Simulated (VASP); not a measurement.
# Ca2C: band edges, masses and strain

Aim: the gap of Ca2C, the masses at its band edges and their response to strain. The cell is generated by rule, not measured, and may not be a known phase.

Calculated with VASP 6.6.1; LDA; plane waves and PAW (C, Ca_sv), in the first sound run; inputs show where later runs differ.

The structure was built from a prototype and need not be the compound's stable phase.

## Step 1: Starting point

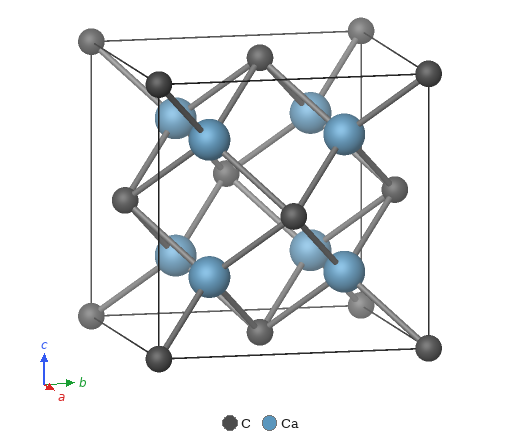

The starting structure, seen slightly off an axis (carbon dark grey, calcium blue). This picture shows the conventional cell, with its axes. Some periodic images of atoms are drawn too.

Coordinates:

```xyz
3
Lattice="0.0000 2.9377 2.9377 2.9377 0.0000 2.9377 2.9377 2.9377 0.0000" Properties=species:S:1:pos:R:3 pbc="T T T"
C     0.0000    0.0000    0.0000
Ca    1.4688    1.4688    1.4688
Ca    4.4065    4.4065    4.4065
```

## Step 2: Relaxation of the atoms

The cell is kept as given; the atoms are relaxed first, so that no residual force shifts the band edges.

Input file INCAR:

```
SYSTEM = Ca2C
PREC = Accurate
ENCUT = 520
EDIFF = 1E-06
NELM = 100
ISMEAR = 0
SIGMA = 0.02
LREAL = .FALSE.
ALGO = Normal
GGA = CA
NBANDS = 18
LORBIT = 11
LWAVE = .FALSE.
LCHARG = .FALSE.
KPAR = 4
IBRION = 2
NSW = 40
ISIF = 2
EDIFFG = -0.005
```

Input file POSCAR:

```
Ca2C
1.0
    0.0000000000      2.9376700000      2.9376700000
    2.9376700000      0.0000000000      2.9376700000
    2.9376700000      2.9376700000      0.0000000000
C Ca
1 2
Direct
    0.0000000000      0.0000000000      0.0000000000
    0.2500000000      0.2500000000      0.2500000000
    0.7500000000      0.7500000000      0.7500000000
```

Input file KPOINTS:

```
Automatic mesh
0
Gamma
8 8 8
0 0 0
```

PAW data sets: C and Ca_sv (LDA family, release 64).

Command:

```
mpirun -np 4 vasp_std
```

The log of the run:

```text
[banner, memory and clock lines left out]
running    4 mpi-ranks, on    1 nodes
 distrk:  each k-point on    1 cores,    4 groups
 distr:  one band on    1 cores,    1 groups

 POSCAR found type information on POSCAR C Ca
 POSCAR found :  2 types and       3 ions
 LDA part: xc-table for (Slater(with rela. corr.)+CA(PZ))
 , standard interpolation
 POSCAR, INCAR and KPOINTS ok, starting setup
 FFT: planning ... GRIDC
 FFT: planning ... GRID_SOFT
 FFT: planning ... GRID
 WAVECAR not read
 entering main loop
       N       E                     dE             d eps       ncg     rms          rms(c)
DAV:   1     0.212637566098E+03    0.21264E+03   -0.12796E+04  1044   0.134E+03
DAV:   2    -0.886026010970E+00   -0.21352E+03   -0.21050E+03  1064   0.378E+02
DAV:   3    -0.164153278670E+02   -0.15529E+02   -0.15377E+02  1952   0.798E+01
DAV:   4    -0.168480849333E+02   -0.43276E+00   -0.43236E+00  1332   0.132E+01
DAV:   5    -0.168615397310E+02   -0.13455E-01   -0.13453E-01  1708   0.180E+00    0.957E+00
DAV:   6    -0.138979939148E+02    0.29635E+01   -0.27223E+01  1202   0.159E+01    0.398E+00
DAV:   7    -0.136954404688E+02    0.20255E+00   -0.19668E+00  1232   0.651E+00    0.180E+00
DAV:   8    -0.136205430629E+02    0.74897E-01   -0.20632E-01  1316   0.292E+00    0.275E-01
DAV:   9    -0.136208238991E+02   -0.28084E-03   -0.71389E-03  1530   0.531E-01    0.177E-01
DAV:  10    -0.136208021761E+02    0.21723E-04   -0.12560E-03  1400   0.313E-01    0.447E-02
DAV:  11    -0.136207638272E+02    0.38349E-04   -0.17837E-04  1396   0.108E-01    0.159E-02
DAV:  12    -0.136207633286E+02    0.49853E-06   -0.15388E-05  1534   0.291E-02    0.321E-03
DAV:  13    -0.136207631943E+02    0.13429E-06   -0.50265E-06   962   0.927E-03
   1 F= -.13620763E+02 E0= -.13620683E+02  d E =-.136208E+02
 curvature:   0.00 expect dE= 0.000E+00 dE for cont linesearch  0.000E+00
 trial: gam= 0.00000 g(F)=  0.432E-49 g(S)=  0.000E+00 ort = 0.000E+00 (trialstep = 0.100E+01)
 search vector abs. value=  0.100E-09
 reached required accuracy - stopping structural energy minimisation
```

Elapsed: 8.4 s, on 4 MPI ranks of AMD EPYC 7R43, shared host; peak memory 0.54 GiB.

The logs omit lines about the potential files and the build; timing stands in the text.

From OUTCAR (step 2):

```text
ion  position               nearest neighbor table
   1  0.000  0.000  0.000-   3 2.54   2 2.54   3 2.54   2 2.54   3 2.54   3 2.54   2 2.54   2 2.54

  LATTYP: Found a face centered cubic cell.
 ALAT       =     5.8753400000

 Subroutine GETGRP returns: Found 48 space group operations
 (whereof 48 operations were pure point group operations)

The static configuration has the point symmetry O_h .

 Found     29 irreducible k-points:

   k-points           NKPTS =     29   k-points in BZ     NKDIM =     29   number of bands    NBANDS=     18

   dimension x,y,z NGX =    32 NGY =   32 NGZ =   32
   dimension x,y,z NGXF=    64 NGYF=   64 NGZF=   64

   ENCUT  =  520.0 eV  38.22 Ry    6.18 a.u.   7.72  7.72  7.72*2*pi/ulx,y,z

   NELECT =      24.0000    total number of electrons

 k-points in reciprocal lattice and weights: Automatic mesh
   0.00000000  0.00000000  0.00000000       0.002
   0.12500000  0.00000000  0.00000000       0.016
   0.25000000  0.00000000  0.00000000       0.016
   0.37500000  0.00000000  0.00000000       0.016
   0.50000000  0.00000000  0.00000000       0.008
   0.12500000  0.12500000  0.00000000       0.012
   0.25000000  0.12500000  0.00000000       0.047
   0.37500000  0.12500000  0.00000000       0.047
   0.50000000  0.12500000  0.00000000       0.047
[...]
-0.37500000  0.50000000  0.12500000       0.023
  -0.25000000  0.50000000  0.25000000       0.012

 average (electrostatic) potential at core
       1 -52.6546       2 -43.9056       3 -43.9056

 E-fermi :   4.2850

 k-point     1 :       0.0000    0.0000    0.0000
  band No.  band energies     occupation
    ...
      8     -16.0954      2.00000
      9      -4.4031      2.00000
     10       2.5869      2.00000
     11       2.5869      2.00000
     12       2.5869      2.00000
     13       5.6955      0.00000
     14       5.7489      0.00000
     15       5.7489      0.00000
     16      10.8085      0.00000
     17      10.8085      0.00000
    ...

 k-point     2 :       0.1250    0.0000    0.0000
  band No.  band energies     occupation
    ...
      8     -16.1296      2.00000
      9      -4.2707      2.00000
     10       2.3561      2.00000
     11       2.7092      2.00000
     12       2.7092      2.00000
     13       5.8866      0.00000
     14       5.8866      0.00000
     15       6.3423      0.00000
     16       9.8789      0.00000
     17      10.5009      0.00000
    ...

 k-point     3 :       0.2500    0.0000    0.0000
  band No.  band energies     occupation
    ...
      8     -16.2239      2.00000
      9      -3.9562      2.00000
     10       2.1106      2.00000
     11       3.0305      2.00000
     12       3.0305      2.00000
     13       6.2889      0.00000
     14       6.2889      0.00000
     15       7.4124      0.00000
     16       9.1232      0.00000
     17       9.8654      0.00000
    ...

  Total        3.1408800      3.1408800      3.1408800      0.0000000      0.0000000      0.0000000
  in kB       99.2482607     99.2482607     99.2482607      0.0000000      0.0000000      0.0000000
  external PRESSURE =      99.2482607 kB  Pullay stress =       0.0000000 kB

  energy-cutoff  :      520.00
  volume of cell :       50.70
      direct lattice vectors                 reciprocal lattice vectors
     0.000000000  2.937670000  2.937670000    -0.170202916  0.170202916  0.170202916
     2.937670000  0.000000000  2.937670000     0.170202916 -0.170202916  0.170202916
     2.937670000  2.937670000  0.000000000     0.170202916  0.170202916 -0.170202916

 POSITION                                       TOTAL-FORCE (eV/Angst)
 -----------------------------------------------------------------------------------
      0.00000      0.00000      0.00000         0.000000      0.000000      0.000000
      1.46883      1.46883      1.46883         0.000000     -0.000000     -0.000000
      4.40650      4.40650      4.40650        -0.000000     -0.000000      0.000000
 -----------------------------------------------------------------------------------
    total drift:                               -0.000000     -0.000000      0.000000

  FREE ENERGIE OF THE ION-ELECTRON SYSTEM (eV)
  ---------------------------------------------------
  free  energy   TOTEN  =       -13.6207631943 eV

  energy  without entropy=      -13.6206020575  energy(sigma->0) =      -13.62068263

 reached required accuracy - stopping structural energy minimisation

 total charge
# of ion       s       p       d       tot
------------------------------------------
    1        0.849   1.422   0.000   2.272
    2        2.084   5.865   0.398   8.347
    3        2.084   5.865   0.398   8.347
--------------------------------------------------
tot          5.017  13.152   0.796  18.965

[... 3 further parts left out ...]
```

The run keeps the 48 symmetry operations of its start, so it cannot find a distortion of lower symmetry.

The forces vanish from the start, and no atom moves.

This step gave:

```
SCF cycles              : 13
electrons               : 24
bands                   : 18
irreducible k-points    : 29
symmetry operations     : 48
free energy (TOTEN)     : -13.62 eV
energy at zero smearing : -13.62 eV
Fermi energy            : 4.285 eV
pressure                : 9.925 GPa
metallic                : yes
```

## Step 3: Bands on a dense mesh

A dense even mesh and a path are solved together, since either alone can miss a band edge.

Edit INCAR of step 2 so:

```diff
@@ -10,3 +10,3 @@
 GGA = CA
-NBANDS = 18
+NBANDS = 25
 LORBIT = 11
@@ -15,5 +15,2 @@
 KPAR = 4
-IBRION = 2
-NSW = 40
 ISIF = 2
-EDIFFG = -0.005
```

POSCAR is that of step 2.

Input file KPOINTS:

```
Automatic mesh
0
Gamma
12 12 12
0 0 0
```

Input file KPOINTS_OPT:

```
Line mode
24
Line-mode
Reciprocal
  0.00000000   0.00000000   0.00000000 GAMMA
  0.50000000   0.00000000   0.50000000 X

  0.50000000   0.00000000   0.50000000 X
  0.50000000   0.25000000   0.75000000 W

  0.50000000   0.25000000   0.75000000 W
  0.37500000   0.37500000   0.75000000 K

  0.37500000   0.37500000   0.75000000 K
  0.00000000   0.00000000   0.00000000 GAMMA

  0.00000000   0.00000000   0.00000000 GAMMA
  0.50000000   0.50000000   0.50000000 L

  0.50000000   0.50000000   0.50000000 L
  0.62500000   0.25000000   0.62500000 U

  0.62500000   0.25000000   0.62500000 U
  0.50000000   0.25000000   0.75000000 W

  0.50000000   0.25000000   0.75000000 W
  0.50000000   0.50000000   0.50000000 L

  0.50000000   0.50000000   0.50000000 L
  0.37500000   0.37500000   0.75000000 K

  0.62500000   0.25000000   0.62500000 U
  0.50000000   0.00000000   0.50000000 X
```

Command:

```
mpirun -np 4 vasp_std
```

The log of the run:

```text
[... set-up lines as in an earlier step ...]
 entering main loop
       N       E                     dE             d eps       ncg     rms          rms(c)
DAV:   1     0.217624460354E+03    0.21762E+03   -0.11788E+04  3600   0.961E+02
DAV:   2    -0.297590558490E+01   -0.22060E+03   -0.21201E+03  4107   0.297E+02
DAV:   3    -0.162402180735E+02   -0.13264E+02   -0.13097E+02  5739   0.625E+01
DAV:   4    -0.168545520701E+02   -0.61433E+00   -0.61256E+00  4629   0.107E+01
DAV:   5    -0.168616021932E+02   -0.70501E-02   -0.70495E-02  5157   0.118E+00    0.957E+00
DAV:   6    -0.139206651429E+02    0.29409E+01   -0.15235E+01  4268   0.114E+01    0.369E+00
DAV:   7    -0.137132574306E+02    0.20741E+00   -0.14702E+00  4217   0.552E+00    0.202E+00
DAV:   8    -0.136204791285E+02    0.92778E-01   -0.20105E-01  3870   0.182E+00    0.318E-01
DAV:   9    -0.136201261163E+02    0.35301E-03   -0.12998E-02  5128   0.452E-01    0.176E-01
DAV:  10    -0.136202171578E+02   -0.91042E-04   -0.33282E-04  4100   0.114E-01    0.807E-02
DAV:  11    -0.136202060014E+02    0.11156E-04   -0.24487E-04  4603   0.456E-02    0.165E-02
DAV:  12    -0.136202026908E+02    0.33105E-05   -0.40319E-05  4194   0.225E-02    0.523E-03
DAV:  13    -0.136202020509E+02    0.63994E-06   -0.35311E-06  3216   0.695E-03
   1 F= -.13620202E+02 E0= -.13620162E+02  d E =-.794491E-04
 Start KPOINTS_OPT (optional k-point list driver)
k-point batch [1-72\240]
       N       E                     dE             ncg
DAV:   1    -0.690640175412E+04   -0.59232E+05     3600
DAV:   2    -0.225035566912E+05   -0.15597E+05     4070
DAV:   3    -0.234559663954E+05   -0.95241E+03     6544
DAV:   4    -0.234736029730E+05   -0.17637E+02     4310
DAV:   5    -0.234739373915E+05   -0.33442E+00     5549
DAV:   6    -0.234739394279E+05   -0.20364E-02     4187
DAV:   7    -0.234739394693E+05   -0.41364E-04     5058
DAV:   8    -0.234739394697E+05   -0.43856E-06     2914
[...]
k-point batch [217-240\240]
       N       E                     dE             ncg
DAV:   1     0.348802649000E+05   -0.22516E+05     1200
DAV:   2     0.297431333124E+05   -0.51371E+04     1378
DAV:   3     0.294319061844E+05   -0.31123E+03     2233
DAV:   4     0.294272539161E+05   -0.46523E+01     1542
DAV:   5     0.294271661374E+05   -0.87779E-01     1831
DAV:   6     0.294271659389E+05   -0.19855E-03     1528
DAV:   7     0.294271659357E+05   -0.31831E-05     1688
DAV:   8     0.294271659356E+05   -0.71341E-07     1096
```

The job ended after 59 s (4 MPI ranks; peak memory 0.88 GiB; 3.8 min of CPU time).

From OUTCAR (step 3):

```text
The static configuration has the point symmetry O_h .

 Found     72 irreducible k-points:

   k-points           NKPTS =     72   k-points in BZ     NKDIM =     72   number of bands    NBANDS=     25

   NELECT =      24.0000    total number of electrons

 E-fermi :   4.2825

 k-point     1 :       0.0000    0.0000    0.0000
  band No.  band energies     occupation
    ...
      8     -16.0938      2.00000
      9      -4.3966      2.00000
     10       2.5914      2.00000
     11       2.5914      2.00000
     12       2.5914      2.00000
     13       5.6963      0.00000
     14       5.7500      0.00000
     15       5.7500      0.00000
     16      10.8124      0.00000
     17      10.8124      0.00000
    ...

 k-point     2 :       0.0833    0.0000    0.0000
  band No.  band energies     occupation
    ...
      8     -16.1091      2.00000
      9      -4.3359      2.00000
     10       2.4712      2.00000
     11       2.6467      2.00000
     12       2.6467      2.00000
     13       5.8114      0.00000
     14       5.8114      0.00000
     15       6.0062      0.00000
     16      10.2743      0.00000
     17      10.6627      0.00000
    ...

  Total        3.1408472      3.1408472      3.1408472      0.0000000     -0.0000000      0.0000000
  in kB       99.2472236     99.2472236     99.2472236      0.0000000     -0.0000000      0.0000000
  external PRESSURE =      99.2472236 kB  Pullay stress =       0.0000000 kB

 POSITION                                       TOTAL-FORCE (eV/Angst)
 -----------------------------------------------------------------------------------
      0.00000      0.00000      0.00000         0.000000     -0.000000      0.000000
      1.46883      1.46883      1.46883        -0.000000     -0.000000      0.000000
      4.40650      4.40650      4.40650         0.000000      0.000000     -0.000000
 -----------------------------------------------------------------------------------
    total drift:                               -0.000000     -0.000000      0.000000

  FREE ENERGIE OF THE ION-ELECTRON SYSTEM (eV)
  ---------------------------------------------------
  free  energy   TOTEN  =       -13.6202020509 eV

  energy  without entropy=      -13.6201226018  energy(sigma->0) =      -13.62016233

 total charge
# of ion       s       p       d       tot
------------------------------------------
    1        0.849   1.423   0.000   2.272
    2        2.084   5.865   0.398   8.347
    3        2.084   5.865   0.398   8.347
--------------------------------------------------
tot          5.017  13.153   0.796  18.966

[... 6 parts as in an earlier step ...]

[... 6 further parts left out ...]
```

Numbers from this step:

```yaml
bands: 25
irreducible_k_points: 72
fermi_energy: 4.282 eV
```

Electronic bands along the path, in eV, zero at the Fermi level; # counts the bands kept:

```csv
point,#1,#2,#3,#4,#5,#6,#7,#8
Γ,-8.68,-1.69,-1.69,-1.69,1.41,1.47,1.47,6.53
X,-7.68,-2.33,-0.05,0.01,0.01,2.48,2.51,5.13
W,-7.64,-1.26,-1.26,-0.05,0.09,3.03,3.03,4.54
K,-7.66,-1.76,-0.74,-0.21,0.24,2.96,3.01,4.31
Γ,-8.68,-1.69,-1.69,-1.69,1.41,1.47,1.47,6.53
L,-7.81,-2.05,-0.70,-0.70,2.70,3.03,3.03,4.73
U,-7.66,-1.76,-0.74,-0.21,0.24,2.96,3.01,4.31
W,-7.64,-1.26,-1.26,-0.05,0.09,3.03,3.03,4.54
L,-7.81,-2.05,-0.70,-0.70,2.70,3.03,3.03,4.73
K,-7.66,-1.76,-0.74,-0.21,0.24,2.96,3.01,4.31
jump to U,-7.66,-1.76,-0.74,-0.21,0.24,2.96,3.01,4.31
X,-7.68,-2.33,-0.05,0.01,0.01,2.48,2.51,5.13
```

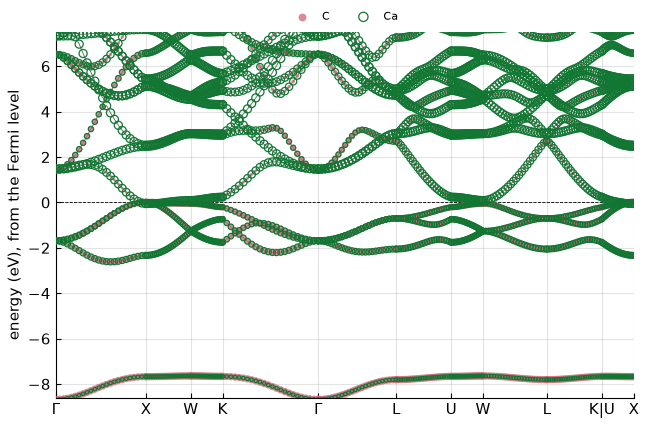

Electronic bands along the path; dots are coloured as in the legend, and their area grows with the weight.

Of the bands kept, 2 cross the Fermi level on this path.

(Continued in part 2 of 3.)

[Lines on the potential files, build, host, timing and source positions are cut from VASP's logs without a mark.]

[Logs are printed without paths, hosts, clocks, repeated set-up lines and the standing remarks that a program may print on its own settings, such as how far it seeks lower states.]

[Hosts, paths, dates, database ids (printed as entryN), source tags and the programs' standing remarks are cut or masked in the printed files.]

[In band tables of VASP the shares of atoms and orbitals are scaled to a sum of 1 inside the atoms' spheres.]
